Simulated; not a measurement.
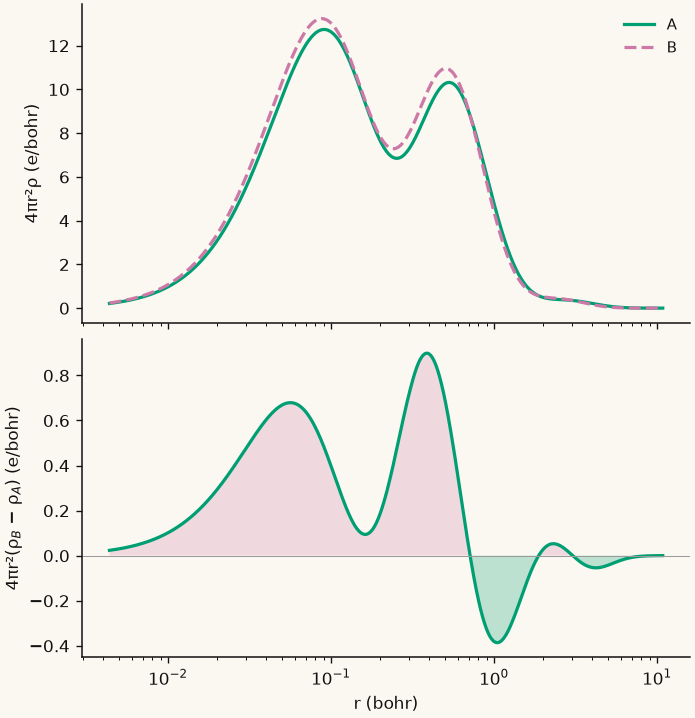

Two nuclei with the same 11 electrons, [Ne] 3s1 (high spin), were computed: Z = 11.5 with 11 electrons; Z = 11.9 with 11 electrons. Computed with the in-house radial solver: scalar-relativistic Kohn-Sham, r2SCAN, spin-polarised, spherical densities, finite nucleus.

The plot shows both radial densities and the radial density of run B less that of run A; on the logarithmic r axis, areas aren't charges.

Q: Assign A and B and describe the change of the density.

Answer: A is Z = 11.5 with 11 electrons; B is Z = 11.9 with 11 electrons. B holds 0.39 electrons more than A where the difference is positive (most at r = 0.39 bohr) and 0.39 electrons fewer where it is negative (most at r = 1.0 bohr), with no net change. The larger nuclear charge draws every shell in.

Of two timed runs behind this, the shorter took 0.11 s of wall time and the longer 0.12 s, on one thread (processor not recorded).
